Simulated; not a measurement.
## Single-point calculation, with input and output: Pt3S

The run: single-point calculation of Pt3S (Pm, 8 atoms in the cell). Method and program: DFT PBE, scalar-relativistic, plane waves, PAW, no spin polarisation.

The structure was made by swapping elements on the sites of another compound; it need not be a known phase. It belongs to a series of runs on one base structure; here: the structure that the rattled Cu3Au (L1_2) type (Pm-3m, No. 221) fell into. Figures and captions count atoms from 1; the log counts them from 0 in places.

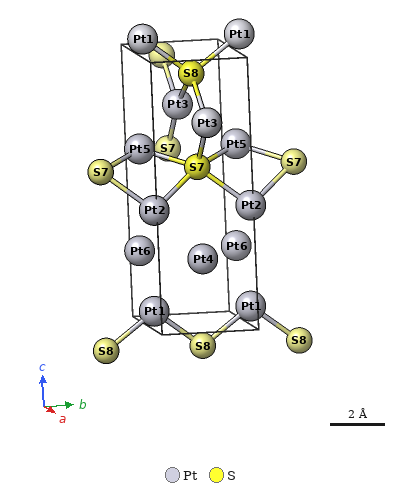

Fig. 1: The structure (ball-and-stick view of the cell of the calculation, seen slightly off an axis; neighbours outside the cell are drawn fainter; atoms are numbered from 1 in the order of the input).

The input:
```yaml
crystal:
  lattice:
    - [3.8759833009, 0.0, 0.0]
    - [0.0, 3.7416766922, 0.0]
    - [-1.5212708377, 0.0, 10.0211608253]
  atoms:
    - { symbol: Pt, position: [0.7562261768, 0.0, 0.0702260864] }
    - { symbol: Pt, position: [0.9065147903, 0.0, 0.4511167538] }
    - { symbol: Pt, position: [0.1859081943, 0.5, 0.7827306083] }
    - { symbol: Pt, position: [0.8400669231, 0.5, 0.2588606525] }
    - { symbol: Pt, position: [0.4794185182, 0.0, 0.6480510898] }
    - { symbol: Pt, position: [0.3367669895, 0.0, 0.2642601739] }
    - { symbol: S, position: [0.7837622149, 0.5, 0.5932903476] }
    - { symbol: S, position: [0.7113361929, 0.5, 0.9314642877] }
basis:
  ecutwfc: 420
kpoints:
  mp_grid: { grid: [6, 6, 2] }
hamiltonian:
  xc: pbe
scf:
  occupations: { method: gaussian, width: 0.1 }
  lower_state_search: "off"
output:
  forces: true
  stress: true
  eigenvalues: true
```

Launch command:
```bash
dft run input.yaml --threads 1 --pin off --max-ram 2560MiB --backend cpu --events-out ev --progress --plain --runs-dir out
```

Output:
```
Engine: dft, x86_64-unknown-linux-gnu
Pseudopotentials: kind: paw
Pseudopotential: Pt, paw, valence charge 18, recommended cutoff 420 eV (normal), Pt.paw
Pseudopotential: S, paw, valence charge 6, recommended cutoff 420 eV (normal), S.paw
Functional definition: PBE
  parameter kappa = 0.804
  parameter beta = 0.06672455060314922
  exchange = pbe_x(kappa = kappa, mu = beta*pi^2/3)
  correlation = pbe_c(beta = beta)
Crystal: 8 atoms, lattice volume = 145.334 Å³
Basis set: ecut = 420 eV, 2841 PW (Γ), exchange–correlation on 54×54×144 points (8 copies of the dense FFT grid, shifted against one another)
Bands: 72, of which v1, the nominal top of the filled ones, is band 60 counted from 1 (59 counted from 0)
Symmetry: 2 space group operations
Space group: Pm (ITA 6), of the structure as read, at distance tolerance 5.3e-5 Å
k-points: 32 of 72 (time reversal used)
Non-local potential: Pt, projectors of the file, l = 0: 3, l = 1: 2, l = 2: 2, l = 3: 1
Non-local potential: S, projectors of the file, l = 0: 2, l = 1: 2, l = 2: 2
PAW form: soft (Blöchl's): semilocal exchange-correlation on the pseudo side does not see the compensation charge
PAW one-centre angular grid: Pt, 590 points (default); XC on 64 Gauss nodes
PAW one-centre angular grid: S, 110 points (default); XC on 64 Gauss nodes
Initial density: superposition of atomic densities (neutral atoms: chi_scale 0, normalization atom), corrected by the library's trained network
Initial wavefunctions: pseudopotential atomic-orbital guess
Functional: x = pbe(κ = 0.804, μ = 0.2195149727645171), c = pbe(β = 0.06672455060314922)
SCF iter   1: F=—  HF=-76942.135289 eV  |F-HF|=—  |Δ(HF+E_count)|=         —  Δρ=7.27e-3  dr2=1.01e-1  ethr=1.77e-3  ⟨swp⟩=5.8  Hψ=8503  notcnv=0  defer=15
preconditioner: auto → LDOS  [metal: Δε(μ)=0.013 eV  Ē_g=7.873 eV  σ=0.100 eV  W_gap=0.07  n_scr=50 (ndim 8)  ℏωp=26.1 eV  f_vac=0.039  D(μ)=4.74/eV (n_scr^D=36)  β→1.0]
SCF iter   2: F=—  HF=-76942.135395 eV  |F-HF|=—  |Δ(HF+E_count)|=   1.06e-4  Δρ=2.83e-3  dr2=1.39e-2  ethr=8.41e-5  ⟨swp⟩=2.1  Hψ=3709  notcnv=0  defer=34
SCF iter   3: F=—  HF=-76942.132284 eV  |F-HF|=—  |Δ(HF+E_count)|=   3.11e-3  Δρ=9.36e-4  dr2=2.22e-3  ethr=1.16e-5  ⟨swp⟩=2.0  Hψ=3722  notcnv=0  defer=34
SCF iter   4: F=—  HF=-76942.131734 eV  |F-HF|=—  |Δ(HF+E_count)|=   5.50e-4  Δρ=1.88e-4  dr2=8.01e-5  ethr=1.85e-6  ⟨swp⟩=2.0  Hψ=3248  notcnv=0  defer=34
SCF iter   5: F=—  HF=-76942.131717 eV  |F-HF|=—  |Δ(HF+E_count)|=   1.67e-5  Δρ=5.17e-5  dr2=7.94e-6  ethr=6.68e-8  ⟨swp⟩=2.1  Hψ=3288  notcnv=0  defer=34
SCF iter   6: F=—  HF=-76942.131717 eV  |F-HF|=—  |Δ(HF+E_count)|=   2.62e-7  Δρ=2.18e-5  dr2=6.63e-7  ethr=6.62e-9  ⟨swp⟩=2.0  Hψ=3275  notcnv=0  defer=34
SCF iter   7: F=-76942.131717 eV  HF=-76942.131717 eV  |F-HF|=3.81e-8  |Δ(HF+E_count)|=   1.96e-7  Δρ=6.26e-6  dr2=8.32e-8  ethr=8.33e-11  ⟨swp⟩=10.2  Hψ=9736  notcnv=0
SCF 1 converged in 7 iterations: F = -76942.131717 eV  dr2 = 8.32e-8
  greatest PAW one-centre occupation: 1.000 electrons in one spin orbital (limit 2), on the Pt atom at site 3 (counted from 0), in its partial waves of l = 0
```

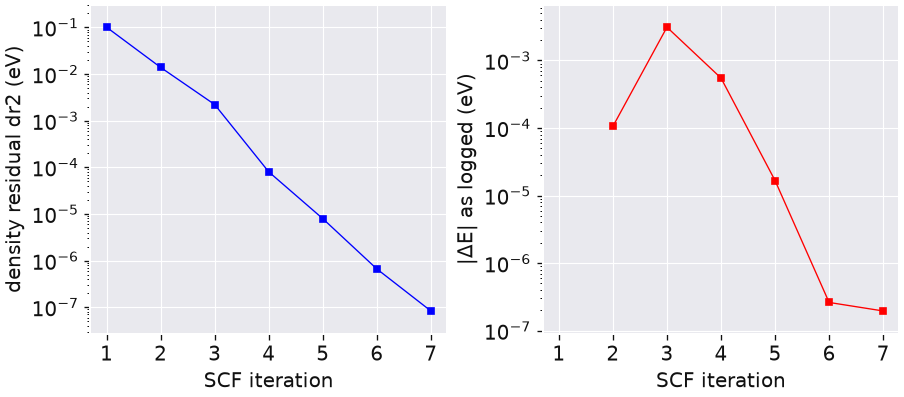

Fig. 2: Convergence of the self-consistent field: density residual dr2 and size of the energy change against the SCF iteration. The residual falls at every step.

```
SCF converged after 7 iterations
Free energy (F): -76942.131717 eV
Harris-Foulkes:  -76942.131717 eV  (|F-HF|=3.81e-8)
Internal energy: -76942.108350 eV  (E = F + TS)
E sigma→0 (E₀):  -76942.120034 eV
Entropy (-TS):   -0.023367 eV (-2.921 meV/atom)
Fermi energy:    15.735609 eV
--- Per-component energies (eV) ---
  E_band       = -1478.673165
  E_kinetic    = 4040.991383
  E_local      = -14060.342335  (includes V_loc(G=0)·N_el)
  E_nonlocal   = 1255.922926
  E_hartree    = 5509.402639
  E_xc         = -1763.352474
  E_vxc        = -1989.775904  (∫ρ·V_xc dr)
  E_paw        = -57925.919378  (= ΣΔE_a)
  E_vpaw       = -1744.271066  (= ΣTr[D̂ρ^β])
  E_aug_tail   = 0.001133  (compensation charges beyond the density's cutoff)
  E_ewald      = -13998.812244
  E_smearing   = -0.023367  (= −TS)
  E_closure    = 0.000000  (closes the sum)
  Σ components = -76942.131717   (vs F -76942.131717, Δ=0.00e0)
--- Forces (eV/Å), atoms counted from 1 ---
  atom   1  Pt     0.01092155    -0.00000000     0.02175012
  atom   2  Pt    -0.00969475     0.00000000    -0.00219744
  atom   3  Pt     0.00196584    -0.00000000     0.02142775
  atom   4  Pt    -0.00055465    -0.00000000     0.00357989
  atom   5  Pt    -0.00637503     0.00000000    -0.01264616
  atom   6  Pt    -0.00421962     0.00000000    -0.00808433
  atom   7  S      0.01099206     0.00000000     0.00358343
  atom   8  S     -0.00299787    -0.00000000    -0.02738427
  max |Σ_I F_I| component: 3.75e-5 eV/Å
--- Stress (GPa, compression-positive) ---
        0.043228      -0.000000       0.014478
       -0.000000      -0.044450      -0.000000
        0.014474      -0.000000       0.128776
  P = ⅓ Tr σ = 0.0425 GPa (0.425 kbar)
--- Band table (eV; the first three rows and the last of 32) ---
  k-point 0: bands = ["-82.7630", "-82.7481", "-82.7200", "-82.5204", "-82.3816", "-82.3183", "-37.2626", "-37.2161", "-37.1669", "-37.0814", "-37.0232", "-36.9462", "-36.9426", "-36.9124", "-36.8845", "-36.7891", "-36.7506", "-36.7081", "-36.6691", "-36.4821", "-36.4533", "-36.4288", "-36.4075", "-36.3994", "0.3158", "1.5903", "7.2697", "8.3669", "8.7617", "8.9926", "9.5572", "9.8139", "10.1642", "10.3087", "10.4110", "10.5763", "10.7376", "11.2049", "11.2757", "11.7349", "11.8174", "12.0455", "12.3119", "12.5657", "12.9181", "13.1535", "13.1726", "13.4513", "13.5748", "13.7460", "13.8251", "14.2004", "14.3524", "14.4898", "14.7125", "15.0599", "15.2224", "15.5735", "15.7152", "16.1111", "16.4664", "16.7053", "17.0748", "17.9099", "18.1772", "19.3275", "20.8199", "21.2384", "21.4780", "21.8377", "22.8390", "24.1927"]
  k-point 1: bands = ["-82.7630", "-82.7481", "-82.7200", "-82.5204", "-82.3816", "-82.3183", "-37.2626", "-37.2161", "-37.1670", "-37.0814", "-37.0232", "-36.9461", "-36.9426", "-36.9127", "-36.8843", "-36.7892", "-36.7506", "-36.7081", "-36.6691", "-36.4821", "-36.4533", "-36.4288", "-36.4075", "-36.3994", "0.3214", "1.5771", "7.5474", "8.1218", "8.7661", "8.9647", "9.2855", "9.8106", "10.2658", "10.3093", "10.3464", "10.5056", "10.8055", "11.0598", "11.4803", "11.8797", "12.0916", "12.1266", "12.2068", "12.7388", "12.8514", "12.8799", "13.3663", "13.4474", "13.5360", "13.7400", "14.0626", "14.0795", "14.3417", "14.4890", "14.5302", "14.7010", "15.2415", "15.5848", "15.7523", "16.2712", "16.7791", "16.9064", "17.0768", "17.1376", "18.1490", "19.4425", "20.8676", "21.3134", "21.5245", "22.0695", "23.2348", "23.8146"]
  k-point 2: bands = ["-82.7629", "-82.7473", "-82.7209", "-82.5202", "-82.3805", "-82.3195", "-37.2639", "-37.2208", "-37.1678", "-37.0797", "-37.0217", "-36.9509", "-36.9353", "-36.9157", "-36.8860", "-36.7844", "-36.7482", "-36.6932", "-36.6662", "-36.4814", "-36.4521", "-36.4317", "-36.4207", "-36.4140", "0.4436", "1.6742", "7.5337", "8.1812", "8.7314", "9.1560", "9.7437", "9.9014", "10.3602", "10.3872", "10.5876", "10.7626", "10.8016", "11.2036", "11.2338", "11.4686", "11.9015", "12.1012", "12.3512", "12.5642", "12.8497", "13.1397", "13.1608", "13.2612", "13.5173", "13.6505", "13.8456", "13.9111", "14.3666", "14.4141", "14.5720", "14.9340", "15.2485", "15.3644", "15.5802", "16.1570", "16.2493", "16.5293", "16.9103", "17.6864", "18.5974", "19.1732", "19.9596", "21.2518", "21.7730", "22.3165", "22.6884", "23.8861"]
  k-point 31: bands = ["-82.7615", "-82.7443", "-82.7246", "-82.5194", "-82.3775", "-82.3235", "-37.2637", "-37.2404", "-37.2181", "-37.0851", "-37.0224", "-36.9725", "-36.9482", "-36.9009", "-36.8939", "-36.7645", "-36.7396", "-36.6650", "-36.6615", "-36.5399", "-36.5302", "-36.4434", "-36.3838", "-36.2998", "0.9980", "2.1028", "7.9376", "8.7389", "9.3958", "9.5821", "9.8174", "9.9683", "10.2461", "10.4226", "10.6102", "11.2828", "11.4885", "11.6351", "11.9362", "11.9879", "12.1558", "12.2703", "12.4391", "12.4925", "12.8807", "13.0349", "13.0562", "13.2942", "13.4467", "13.5747", "13.6618", "13.7829", "13.9660", "13.9925", "14.2067", "14.2683", "14.6676", "14.9038", "15.1320", "15.4702", "15.7380", "15.8959", "16.1004", "17.1963", "17.8291", "18.8208", "19.2978", "20.5135", "20.7281", "20.8102", "21.4104", "22.3710"]
```

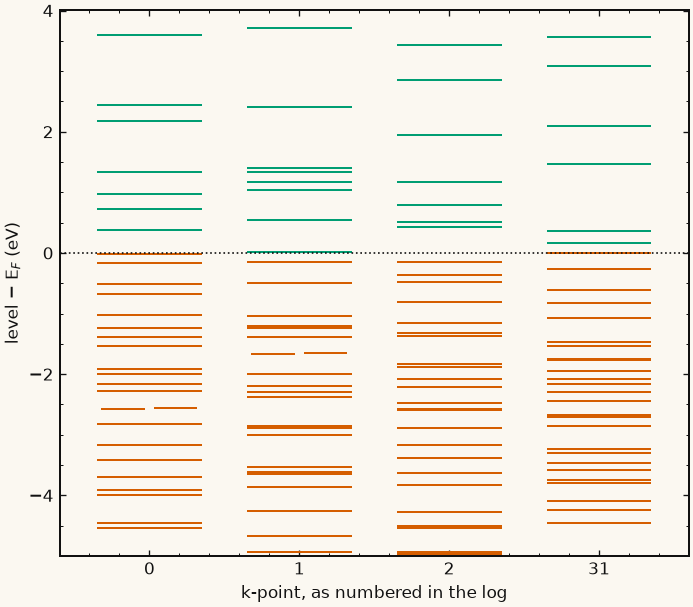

Fig. 3: Kohn–Sham levels near the Fermi level (dotted) at the few k-points that the log prints; levels within 0.02 eV of each other stand side by side. The system is metallic on the full mesh.

Summary:

- outcome: converged
- space group (tolerance 0.01 Å): Pm (6)
- electrons treated: 120
- free energy: −76942.1317 eV
- Fermi energy: 15.736 eV
- gap on the k-point mesh: none (metallic)
- pressure: 0.04 GPa
- largest force (length of the vector): 0.028 eV/Å
- hardware: 1 thread of Intel Xeon (Granite Rapids), 128 GiB of memory available, shared host
- wall time: 11 s
- peak memory: 0.52 GiB

Notes:

Spin–orbit coupling is left out, which matters for Pt.
